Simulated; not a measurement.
# Calculations on Si2NH8OF

Part 1: Relaxation

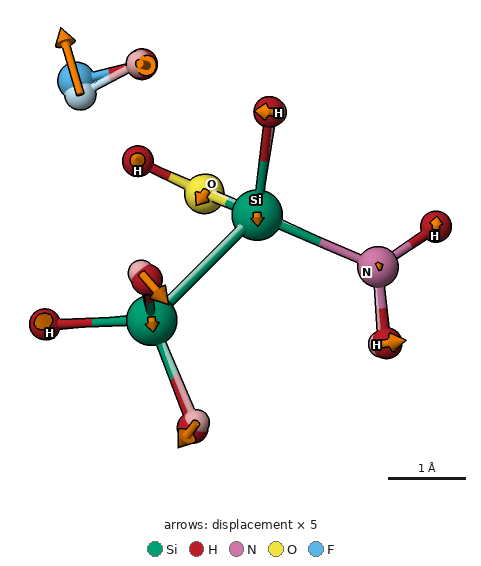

A relaxation of Si2NH8OF. The starting structure is drawn faded, the final one solid; orange arrows show the displacements, 5 times their true length. The two geometries are superimposed by the best rigid fit.

The picture is a ball-and-stick view, seen from a free direction.

The run was meant to prepare an end point of a later path (reaction) calculation, from a guessed geometry; whether the relaxed structure still is that end point isn't judged here.

These are results of RKS PBE0/def2-SVP, not measurements. (no spin polarisation; force threshold 0.03 eV/Å; at most 50 steps)

Atoms of which element are displaced furthest, and by how much?

Fluorine: up to 0.20 Å, against 0.12 Å for hydrogen.

Describe the change and its energy.

The F atom moves most after the best rigid fit: 0.20 Å. Largest moves by element: F 0.20 Å, H 0.12 Å, O 0.05 Å, Si 0.04 Å, N 0.02 Å. Some distances before and after: H–Si 1.479 → 1.517 Å, N–Si 1.719 → 1.714 Å, F–H 0.927 → 0.931 Å. Over 5 accepted moves (8 points after the start) the energy falls by 2.90 kJ/mol. The largest force component goes from 0.63 to 0.023 eV/Å. The line search rejected the trial steps at points 2, 6, 7 of the run, counted from 0.

Part 2: Relaxation

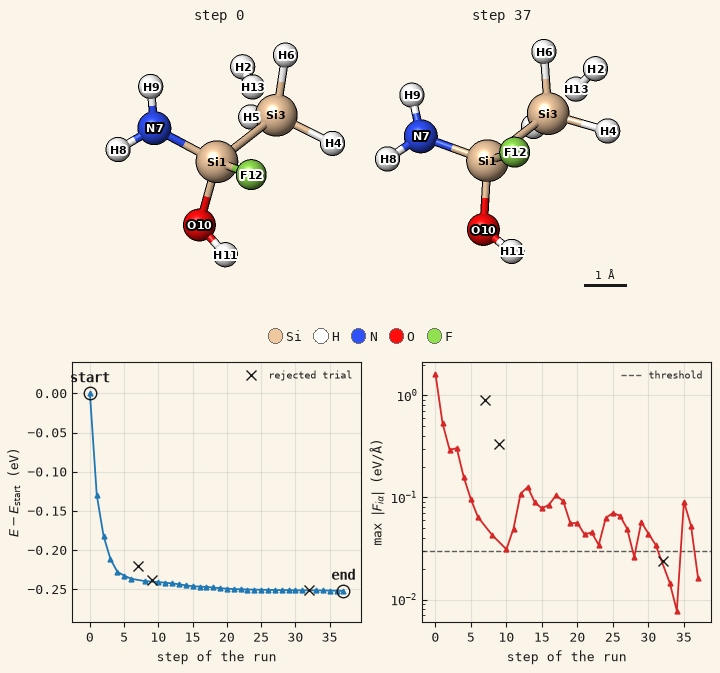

First and last geometry of a relaxation of Si₂NH₈OF, with the history of the run. The picture is a ball-and-stick view, seen from a free direction.

The run was meant to prepare an end point of a later path (reaction) calculation, from a guessed geometry; whether the relaxed structure still is that end point isn't judged here.

Computed with RKS PBE0/def2-SVP.

Input
```yaml
crystal:
  periodic: [false, false, false]
  atoms:
    - { symbol: Si, position_ang: [-0.10182, -0.396168, -0.244254] }
    - { symbol: H, position_ang: [0.943838, 0.834279, 1.884719] }
    - { symbol: Si, position_ang: [2.140665, -0.091463, -0.847417] }
    - { symbol: H, position_ang: [2.879177, -1.394373, -0.821565] }
    - { symbol: H, position_ang: [2.201006, 0.456078, -2.237578] }
    - { symbol: H, position_ang: [2.851103, 0.861172, 0.062771] }
    - { symbol: "N", position_ang: [-0.948166, 1.077413, -0.147706] }
    - { symbol: H, position_ang: [-1.930832, 1.147367, -0.394557] }
    - { symbol: H, position_ang: [-0.607434, 1.889187, 0.349421] }
    - { symbol: O, position_ang: [-0.925341, -1.260333, -1.402062] }
    - { symbol: H, position_ang: [-0.867572, -2.217164, -1.329972] }
    - { symbol: F, position_ang: [-0.169319, -1.341175, 1.068394] }
    - { symbol: H, position_ang: [0.700694, 0.237579, 2.196906] }
basis:
  gaussian: { orbitals: def2-SVP }
hamiltonian:
  xc: pbe0
relax:
  f_tol: 0.03
  max_steps: 50
```

Command:
```bash
dft run input.yaml --threads 4 --pin off --max-ram 5120MiB --backend cpu --events-out ev --progress --plain --runs-dir out
```

**Did the run converge, and what did it change?**

It converged. The atom that moves furthest after the best rigid fit is H2 (2.30 Å). By element the largest moves are H 2.30 Å, N 0.71 Å, F 0.70 Å, Si 0.35 Å, O 0.17 Å. Among the contacts that change: H2–H13 0.716 → 0.762 Å, Si1–F12 1.619 → 1.642 Å, Si1–O10 1.663 → 1.656 Å, Si1–Si3 2.342 → 2.338 Å. Bond angles that change, for instance: Si3–Si1–O10 111.3° → 115.5°, Si3–Si1–F12 108.9° → 105.3°, Si1–Si3–H6 112.4° → 110.3°. After 34 accepted moves (37 points after the start) the energy has fallen by 0.252 eV. The largest force component goes from 1.6 to 0.016 eV/Å. The line search rejected the trial steps at points 7, 9, 32 of the run, counted from 0. The forces were under the threshold at step 28 (counted from 0), but the run went on from there.

Part 3: Path

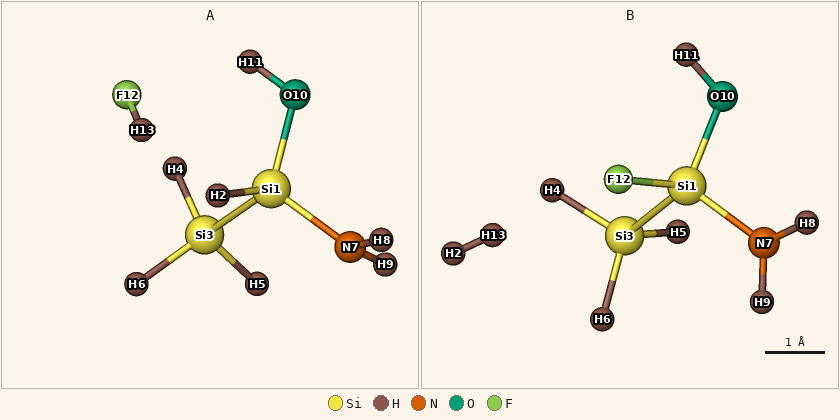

The two relaxed end points of a path for Si2NH8OF. A ball-and-stick model, seen from a free direction.

Theory: RKS PBE0/def2-SVP.

Run with 5 movable images; climbing image; force threshold 0.03 eV/Å; iteration limit 60.

Start:
```xyz
13

Si   -0.1290    0.1976   -0.0438
H    -0.1228    0.2546    1.4725
Si    2.0942    0.1081   -0.8013
H     2.4691   -1.2857   -1.1894
H     2.2920    0.9948   -1.9935
H     3.0293    0.5658    0.2750
N    -0.8702    1.6484   -0.5755
H    -1.7888    1.9103   -0.2330
H    -0.7353    1.9617   -1.5303
O    -0.9770   -1.1668   -0.4962
H    -0.5824   -1.9782   -0.1500
F     0.9001   -2.0970    1.5063
H     0.5866   -1.3113    1.8963
```

End:
```xyz
13

Si   -0.2084   -0.0892   -0.5366
H     1.4148   -0.8831    3.6608
Si    2.0809    0.0551   -0.9890
H     2.7625   -1.2356   -0.6630
H     2.3078    0.3686   -2.4333
H     2.7043    1.1398   -0.1668
N    -0.9614    1.4188   -0.7512
H    -1.9649    1.4940   -0.8752
H    -0.5351    2.2885   -0.4584
O    -1.0560   -1.1517   -1.4827
H    -1.0534   -2.0674   -1.1889
F    -0.3108   -0.6886    0.9888
H     0.9857   -0.8469    3.0326
```

Predict the minimum-energy path and its barrier.

The highest point, image 2, lies 1.04 eV above the start and 2.20 eV above the end; the end is at −1.16 eV relative to the start. Breaking: F12–H13 (0.93 → 1.28 at the top → 2.43 Å), Si1–H2 (1.52 → 1.76 at the top → 4.57 Å). Forming: H2–H13 (1.77 → 0.92 at the top → 0.76 Å), Si1–F12 (2.95 → 2.07 at the top → 1.64 Å). The band converged in 37 iterations. The largest component of the band force went from 16 to 0.029 eV/Å. The climbing image converged on the top of the path. Its vibrational analysis gives one imaginary mode (848i cm⁻¹), as a transition state must have.

Energies of the converged images:

| image | path (Å) | E (eV) |
| --- | --- | --- |
| 0 | 0.00 | 0.000 |
| 1 | 0.99 | 0.084 |
| 2 | 1.98 | 1.040 |
| 3 | 3.65 | -0.667 |
| 4 | 5.32 | -1.143 |
| 5 | 7.00 | -1.160 |
| 6 | 8.67 | -1.163 |

The geometry at the top of the path:

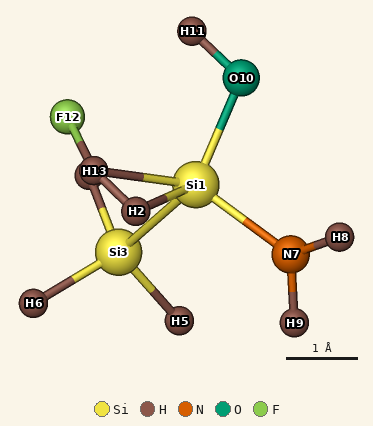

Cost: 5.2 min on 4 threads of Arm Neoverse V1 (shared host), peak memory 0.32 GiB.
